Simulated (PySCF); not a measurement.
# CNoO: a changed input and its effect

System: CNoO, charge +2.
Method of run A: RKS PBE0, No Stuttgart RSC 1997 with ECP60, C def2-SVP, O def2-SVP; non-relativistic Hamiltonian with a scalar-relativistic core potential; density fitting (PySCF 2.14.0).

Text and figures count atoms from 1; the logs count them from 0 in places.

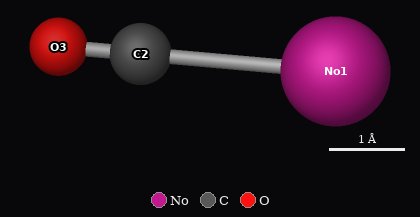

Fig. 1: The structure (ball-and-stick view, seen at an oblique angle; atoms are numbered from 1 in the order of the input). Sticks mark near contacts. Bond lengths as drawn: C–No 2.64 Å and C–O 1.11 Å.

Input, run A:
```python
mol = gto.M(atom='''
No     0.00000    -0.00000    -0.31993
C      0.00000     0.00000     2.32445
O      0.00000     0.00000     3.43857''',
    basis={'No': 'Stuttgart RSC 1997', 'C': 'def2-SVP', 'O': 'def2-SVP'},
    ecp={'No': 'Stuttgart RSC 1997'},
    charge=2, spin=0)
mf = dft.RKS(mol, xc='PBE0')
mf.grids.atom_grid = (50, 194)  # f atoms: at least (60, 302), unpruned
mf = mf.density_fit()  # No AutoAux, C def2-universal-JKFIT, O def2-universal-JKFIT
mf.conv_tol = 1e-08; mf.max_cycle = 55
mf.kernel(dm0)
```

The script is an equivalent of the set-up of the self-consistent field. The run itself was carried out by a driver, which started from the orbitals of the step before it where there was one and computed the further properties.

Command:
```bash
OMP_NUM_THREADS=2 python <driver script>
```

Hardware: 2 threads of Arm Neoverse V1, 24 GiB of memory available, shared host.

Output (run A):
```
init E= -1061.0709472237
  HOMO = -0.792581049062164  LUMO = -0.538493338757085  gap/eV = 6.91408
cycle= 1 E= -1060.87141071837  delta_E=  0.2  |g|= 0.32  |ddm|= 1.89
  HOMO = -0.710328619178105  LUMO = -0.489302863930583  gap/eV = 6.01442
cycle= 2 E= -1060.82714417439  delta_E= 0.0443  |g|= 0.958  |ddm|= 0.575
  HOMO = -0.756572450330687  LUMO = -0.491501828348103  gap/eV = 7.21294
cycle= 3 E= -1060.88239821927  delta_E= -0.0553  |g|= 0.0725  |ddm|= 0.666
  HOMO = -0.764155985161941  LUMO = -0.493132123836109  gap/eV = 7.37493
cycle= 4 E= -1060.88291873121  delta_E= -0.000521  |g|= 0.0521  |ddm|= 0.134
  HOMO = -0.769160963129322  LUMO = -0.494824885862993  gap/eV = 7.46506
cycle= 5 E= -1060.8833131797  delta_E= -0.000394  |g|= 0.0126  |ddm|= 0.0293
  HOMO = -0.768940940585288  LUMO = -0.495001927485539  gap/eV = 7.45426
cycle= 6 E= -1060.88333227684  delta_E= -1.91e-05  |g|= 0.00277  |ddm|= 0.0077
  HOMO = -0.768722233937928  LUMO = -0.494956310925545  gap/eV = 7.44955
cycle= 7 E= -1060.88333306437  delta_E= -7.88e-07  |g|= 0.000533  |ddm|= 0.00188
  HOMO = -0.768699845747185  LUMO = -0.494938658549586  gap/eV = 7.44942
cycle= 8 E= -1060.88333312137  delta_E= -5.7e-08  |g|= 8.18e-05  |ddm|= 0.000563
  HOMO = -0.768702766234021  LUMO = -0.494937016278246  gap/eV = 7.44955
cycle= 9 E= -1060.88333312258  delta_E= -1.21e-09  |g|= 1.49e-05  |ddm|= 0.000142
  HOMO = -0.768702870685146  LUMO = -0.494937518973003  gap/eV = 7.44953
Extra cycle  E= -1060.88333312266  delta_E= -7.71e-11  |g|= 1.03e-05  |ddm|= 4.44e-05
converged SCF energy = -1060.88333312266
```

The input of run B differs as follows (lines with − go, lines with + come):
```diff
-No     0.00000    -0.00000    -0.31993
-C      0.00000     0.00000     2.32445
-O      0.00000     0.00000     3.43857''',
+No     0.00000     0.00000     0.00000
+C      0.00000     0.00000     2.48220
+O      0.00000     0.00000     3.63220''',
```

What does this change do to the results?

With the same method and basis, run B lies 3.4 kcal/mol higher. The HOMO goes from −20.92 to −20.85 eV. The LUMO goes from −13.47 to −13.37 eV. The number of SCF iterations is the same.

Output (run B):
```
init E= -1061.00944656191
  HOMO = -0.804803039645266  LUMO = -0.535633683087099  gap/eV = 7.32447
cycle= 1 E= -1060.8669680065  delta_E= 0.142  |g|= 0.309  |ddm|= 1.91
  HOMO = -0.701639305071806  LUMO = -0.483117515880036  gap/eV = 5.94628
cycle= 2 E= -1060.83155263074  delta_E= 0.0354  |g|= 0.964  |ddm|= 0.569
  HOMO = -0.750742324566949  LUMO = -0.487009347237169  gap/eV = 7.17654
cycle= 3 E= -1060.87712070311  delta_E= -0.0456  |g|= 0.0678  |ddm|= 0.657
  HOMO = -0.763734881803356  LUMO = -0.490078756099013  gap/eV = 7.44656
cycle= 4 E= -1060.87767852251  delta_E= -0.000558  |g|= 0.0317  |ddm|= 0.12
  HOMO = -0.766749355595117  LUMO = -0.491392364293645  gap/eV = 7.49285
cycle= 5 E= -1060.87781958965  delta_E= -0.000141  |g|= 0.0174  |ddm|= 0.0243
  HOMO = -0.766377863144581  LUMO = -0.491440051593479  gap/eV = 7.48144
cycle= 6 E= -1060.87786600303  delta_E= -4.64e-05  |g|= 0.00261  |ddm|= 0.00942
  HOMO = -0.766192325388772  LUMO = -0.491395704760553  gap/eV = 7.47760
cycle= 7 E= -1060.87786678239  delta_E= -7.79e-07  |g|= 0.000655  |ddm|= 0.00203
  HOMO = -0.766167583001377  LUMO = -0.491377414786115  gap/eV = 7.47742
cycle= 8 E= -1060.87786687116  delta_E= -8.88e-08  |g|= 9.75e-05  |ddm|= 0.000665
  HOMO = -0.766171487940001  LUMO = -0.491375770965188  gap/eV = 7.47757
cycle= 9 E= -1060.8778668728  delta_E= -1.63e-09  |g|= 1.44e-05  |ddm|= 0.000163
  HOMO = -0.766171578905688  LUMO = -0.491376529806896  gap/eV = 7.47755
Extra cycle  E= -1060.87786687286  delta_E= -6.73e-11  |g|= 1.43e-05  |ddm|= 4.38e-05
converged SCF energy = -1060.87786687286
```

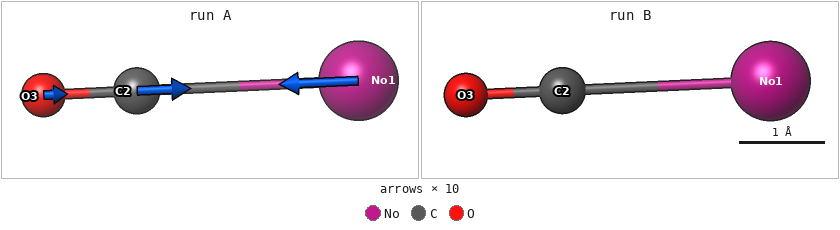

Fig. 2: The two input geometries at one scale (ball-and-stick view, seen at a tilt). The blue arrows on the first give the shifts of the atoms after the best rigid fit, magnified 10 times. The largest move after the best rigid fit is that of No1, 0.096 Å. By element the largest moves are No 0.096 Å, C 0.066 Å, O 0.030 Å. Among the contacts that change: No1–C2 2.644 → 2.482 Å, C2–O3 1.114 → 1.150 Å.

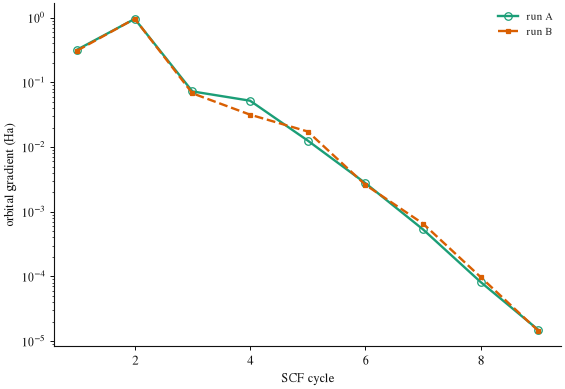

Fig. 3: Convergence of the two runs: orbital gradient against the SCF cycle. Run A takes 9 cycles in all, and run B takes 9.

The two runs side by side:

| quantity | run A | run B |
| --- | --- | --- |
| outcome | converged | converged |
| total energy (hartree) | −1060.883333 | −1060.877867 |
| HOMO (eV) | −20.92 | −20.85 |
| LUMO (eV) | −13.47 | −13.37 |
| SCF iterations | 9 | 9 |
| basis functions | 115 | 115 |
| wall time (shared host) | 2 s | 15 s |
